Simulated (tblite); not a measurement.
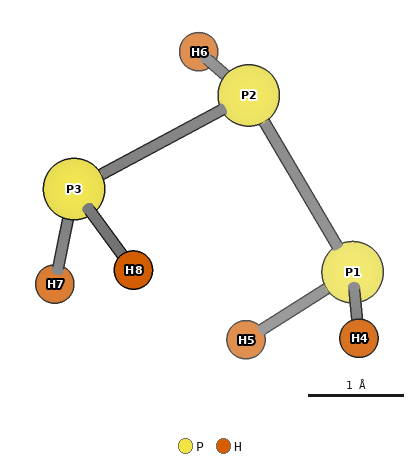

The starting structure (ball-and-stick view, seen at a tilt; atoms are numbered from 1 in the order of the input). Bond lengths as drawn: H–P 1.41 to 1.42 Å and P–P 2.25 to 2.28 Å.

**P3H5: geometry relaxation**

The run: geometry relaxation of P3H5 (triphosphine). Method and program: GFN2-xTB geometry optimisation, gas phase (tblite 0.8.0).

## The input
```
{"job": {"xc": "GFN2-xTB", "basis": "xTB", "kind": "relax"}, "charge": 0, "multiplicity": 1}
P      1.669500    -0.469100     0.051000
P     -0.124600    -0.277600     1.444300
P     -1.692400     0.280400    -0.074900
H      1.141800    -1.448000    -0.825700
H      1.378900     0.623600    -0.795600
H      0.140400     0.999200     1.990900
H     -0.921100     1.142000    -0.895800
H     -1.583500    -0.841200    -0.918600
```

The first line tells a small driver script what to run in tblite; the rest is the geometry in Å.

Machine: 1 CPU thread, shared host.

Launch command:
```bash
OMP_NUM_THREADS=1 python <driver script> task.json out
```

## Log
```
step      E/eV     max force
  0    -274.59127    1.441
  1    -274.64531    1.121
  2    -274.76703    0.807
  3    -274.78750    0.649
  4    -274.82956    0.427
  5    -274.83387    0.294
  6    -274.83941    0.141
  7    -274.84071    0.139
  8    -274.84481    0.146
  9    -274.84606    0.102
 10    -274.84704    0.092
 11    -274.84830    0.134
 12    -274.85120    0.206
 13    -274.85568    0.280
 14    -274.86056    0.284
 15    -274.86403    0.202
 16    -274.86693    0.142
 17    -274.87009    0.223
 18    -274.87426    0.264
 19    -274.87859    0.226
 20    -274.88158    0.134
 21    -274.88310    0.103
 22    -274.88410    0.107
 23    -274.88541    0.114
 24    -274.88765    0.131
 25    -274.89180    0.195
 26    -274.89824    0.419
 27    -274.89947    0.419
 28    -274.90534    0.399
 29    -274.91009    0.219
 30    -274.91675    0.136
 31    -274.91655    0.462
 32    -274.92398    0.145
 33    -274.92782    0.158
 34    -274.92937    0.614
 35    -274.94165    0.178
 36    -274.94872    0.237
 37    -274.95314    0.796
 38    -274.96899    0.322
 39    -274.98080    0.327
 40    -275.00651    0.673
 41    -275.03108    0.308
 42    -275.05351    0.322
 43    -275.06158    0.161
 44    -275.06526    0.144
 45    -275.06712    0.150
 46    -275.07091    0.147
 47    -275.07377    0.169
 48    -275.07707    0.161
 49    -275.07943    0.125
 50    -275.08096    0.133
 51    -275.08246    0.136
 52    -275.08484    0.124
 53    -275.08803    0.109
 54    -275.09148    0.117
 55    -275.09337    0.105
 56    -275.09523    0.114
 57    -275.09642    0.109
 58    -275.09758    0.097
 59    -275.09828    0.095
 60    -275.10023    0.117
 61    -275.10170    0.129
 62    -275.10333    0.111
 63    -275.10455    0.084
 64    -275.10527    0.050
 65    -275.10566    0.044
 66    -275.10590    0.041
 67    -275.10609    0.036
 68    -275.10623    0.030
 69    -275.10634    0.026
 70    -275.10647    0.026
 71    -275.10657    0.025
 72    -275.10662    0.019
 73    -275.10664    0.008
 74    -275.10664    0.003
```

## Trajectory as extended XYZ (Å, eV, eV/Å), 12 frames, from step=0 to step=74
```
8
Properties=species:S:1:pos:R:3:forces:R:3 step=0 energy=-274.59127
P     1.6695   -0.4691    0.0510   -0.2620   0.2720   0.6360
P    -0.1246   -0.2776    1.4443    0.1450  -0.3650  -1.3860
P    -1.6924    0.2804   -0.0749    0.1340   0.3890   0.5860
H     1.1418   -1.4480   -0.8257   -0.1450   0.3990   0.2880
H     1.3789    0.6236   -0.7956   -0.0620  -0.3370   0.0410
H     0.1404    0.9992    1.9909   -0.0230  -0.1430  -0.4890
H    -0.9211    1.1420   -0.8958   -0.1080  -0.4160   0.1020
H    -1.5835   -0.8412   -0.9186    0.3220   0.2020   0.2230
8
Properties=species:S:1:pos:R:3:forces:R:3 step=6 energy=-274.83941
P     1.6891   -0.4285    0.1056   -0.0960   0.0420  -0.0130
P    -0.1264   -0.3371    1.3159    0.0110   0.0190  -0.0060
P    -1.7109    0.3333   -0.0269    0.0810  -0.0280  -0.0020
H     1.1258   -1.3808   -0.7472    0.0980  -0.0740   0.0540
H     1.3740    0.5883   -0.7993    0.0360   0.0600  -0.0040
H     0.1320    0.9222    1.8656   -0.0080  -0.0790  -0.0490
H    -0.9291    1.0989   -0.8934    0.0110   0.0820  -0.0180
H    -1.5455   -0.7869   -0.8449   -0.1340  -0.0200   0.0380
8
Properties=species:S:1:pos:R:3:forces:R:3 step=13 energy=-274.85568
P     1.7005   -0.3980    0.1109    0.0820   0.0010   0.0460
P    -0.1309   -0.3501    1.2799    0.0520  -0.2640   0.0770
P    -1.7077    0.3584   -0.0224   -0.1670   0.1550  -0.0010
H     1.2174   -1.4199   -0.7102    0.0520   0.0640  -0.0200
H     1.3795    0.6037   -0.8096   -0.0130  -0.0610  -0.0780
H     0.1291    0.8840    1.8513    0.0060   0.1400   0.0850
H    -0.9252    1.1134   -0.9014   -0.0170  -0.0690  -0.0750
H    -1.6537   -0.7822   -0.8230    0.0050   0.0350  -0.0350
8
Properties=species:S:1:pos:R:3:forces:R:3 step=20 energy=-274.88158
P     1.7491   -0.3294    0.1439    0.0070  -0.0150  -0.0760
P    -0.1335   -0.4053    1.2327   -0.0820   0.0640  -0.0850
P    -1.7316    0.4446    0.0071    0.1080  -0.0400  -0.0540
H     1.4592   -1.4372   -0.6548   -0.0080   0.0170   0.0660
H     1.3827    0.5536   -0.8737   -0.0070   0.0120  -0.0190
H     0.1090    0.8091    1.8753   -0.0130  -0.0520   0.0790
H    -0.9441    1.0672   -0.9665   -0.0160   0.0020   0.0080
H    -1.8819   -0.6932   -0.7886    0.0120   0.0110   0.0810
8
Properties=species:S:1:pos:R:3:forces:R:3 step=26 energy=-274.89824
P     1.7993   -0.1783    0.1456   -0.1470   0.1970  -0.0310
P    -0.1563   -0.4923    1.0735    0.1590   0.3380   0.1890
P    -1.7015    0.6116    0.0090    0.0960   0.0990  -0.0290
H     1.8381   -1.4250   -0.4656   -0.0660  -0.0510  -0.0360
H     1.3918    0.4568   -1.0374    0.0150  -0.1090   0.0920
H     0.0387    0.5684    1.9892   -0.0320  -0.3420  -0.1590
H    -0.9845    0.9901   -1.1325   -0.0340  -0.0940   0.0440
H    -2.2166   -0.5221   -0.6064    0.0090  -0.0380  -0.0710
8
Properties=species:S:1:pos:R:3:forces:R:3 step=33 energy=-274.92782
P     1.8021   -0.0660    0.1295   -0.0510   0.0160  -0.1020
P    -0.1545   -0.5107    0.9804    0.0000   0.0270   0.0280
P    -1.6572    0.7220   -0.0061    0.1090  -0.0600  -0.0970
H     1.9794   -1.3708   -0.3387   -0.0140   0.0890   0.0700
H     1.3906    0.3656   -1.1374   -0.0330  -0.0300   0.0880
H    -0.0144    0.3669    2.0606    0.0500  -0.0640  -0.0790
H    -1.0157    0.9137   -1.2388   -0.0160  -0.0780   0.1200
H    -2.3212   -0.4112   -0.4741   -0.0430   0.0990  -0.0280
8
Properties=species:S:1:pos:R:3:forces:R:3 step=40 energy=-275.00651
P     1.7744    0.1828    0.0800   -0.2940  -0.5360  -0.2820
P    -0.1559   -0.5973    0.7360    0.0530   0.0330   0.0920
P    -1.5158    0.9111   -0.0428   -0.1390  -0.5060  -0.3140
H     2.2557   -1.1441   -0.0019    0.0520   0.4230   0.0360
H     1.3595    0.1425   -1.2739    0.1930   0.0350   0.2730
H    -0.0814   -0.1050    2.0500   -0.0280   0.0360  -0.1930
H    -1.0834    0.6746   -1.3687   -0.1010   0.1210   0.2490
H    -2.5439   -0.0553   -0.2034    0.2640   0.3940   0.1400
8
Properties=species:S:1:pos:R:3:forces:R:3 step=47 energy=-275.07377
P     1.6723    0.2138    0.0593   -0.0860  -0.0040  -0.0960
P    -0.1952   -0.7205    0.6743    0.1240   0.0890  -0.0590
P    -1.4275    0.9066   -0.0655    0.0460   0.0580   0.0200
H     2.4036   -0.9672    0.1159   -0.0020  -0.0340   0.0040
H     1.3969    0.0503   -1.3088    0.0780  -0.0390   0.1450
H    -0.1029   -0.2336    1.9847   -0.0660  -0.0160  -0.0580
H    -1.1351    0.5953   -1.3981   -0.0910   0.0000   0.0300
H    -2.6031    0.1646   -0.0863   -0.0040  -0.0550   0.0140
8
Properties=species:S:1:pos:R:3:forces:R:3 step=53 energy=-275.08803
P     1.6694    0.2472    0.0489    0.0880  -0.0390   0.0240
P    -0.1888   -0.7264    0.5789    0.0150  -0.0450   0.0010
P    -1.4056    0.9403   -0.0689   -0.0180  -0.0150  -0.0070
H     2.4336   -0.9075    0.1956    0.0010   0.0020   0.0290
H     1.4620   -0.0098   -1.3068    0.0520   0.0160  -0.0460
H    -0.1625   -0.3361    1.9177    0.0300   0.0260   0.0480
H    -1.2160    0.5940   -1.4094   -0.0960   0.0460  -0.0240
H    -2.5830    0.2077    0.0194   -0.0720   0.0090  -0.0250
8
Properties=species:S:1:pos:R:3:forces:R:3 step=60 energy=-275.10023
P     1.7171    0.2377    0.0648    0.0240  -0.0920  -0.0300
P    -0.1711   -0.7283    0.5132   -0.0650   0.0840   0.0480
P    -1.4346    0.9428   -0.0545   -0.0420  -0.0730  -0.0730
H     2.4568   -0.9342    0.2469   -0.0550   0.0740   0.0010
H     1.5697   -0.0106   -1.3038    0.0520   0.0210   0.0230
H    -0.1835   -0.3532    1.8622    0.0610  -0.0590  -0.0170
H    -1.3420    0.6642   -1.4220   -0.0080   0.0020   0.0430
H    -2.6033    0.1911    0.0687    0.0320   0.0430   0.0050
8
Properties=species:S:1:pos:R:3:forces:R:3 step=67 energy=-275.10609
P     1.7230    0.2492    0.0646    0.0090   0.0250   0.0000
P    -0.1763   -0.7276    0.4281   -0.0280  -0.0090  -0.0200
P    -1.4461    0.9630   -0.0647    0.0140  -0.0110   0.0230
H     2.4582   -0.9020    0.3364   -0.0140  -0.0090  -0.0040
H     1.6819   -0.0340   -1.3006    0.0270   0.0030  -0.0220
H    -0.1672   -0.4462    1.7974   -0.0120   0.0170   0.0090
H    -1.4519    0.6744   -1.4305    0.0170  -0.0150   0.0080
H    -2.6125    0.2327    0.1447   -0.0130  -0.0010   0.0040
8
Properties=species:S:1:pos:R:3:forces:R:3 step=74 energy=-275.10664
P     1.7232    0.2507    0.0627   -0.0010   0.0010   0.0010
P    -0.1784   -0.7282    0.4223    0.0010   0.0030   0.0000
P    -1.4488    0.9619   -0.0601   -0.0010  -0.0010   0.0020
H     2.4502   -0.9045    0.3391    0.0010  -0.0020   0.0010
H     1.7001   -0.0300   -1.3042   -0.0010   0.0000  -0.0020
H    -0.1682   -0.4461    1.7923    0.0000   0.0000  -0.0010
H    -1.4519    0.6723   -1.4253    0.0010   0.0000  -0.0020
H    -2.6171    0.2333    0.1487   -0.0010   0.0000   0.0010
```

## Summary

```json
{"quantity": "outcome", "value": "converged"}
{"quantity": "total energy", "value": "−275.1066 eV"}
{"quantity": "wall time", "value": "0.84 s"}
{"quantity": "peak memory", "value": "0.18 GiB"}
```

Hardware used: one thread of Intel Xeon at 2.5 GHz. The machine was shared with other jobs.
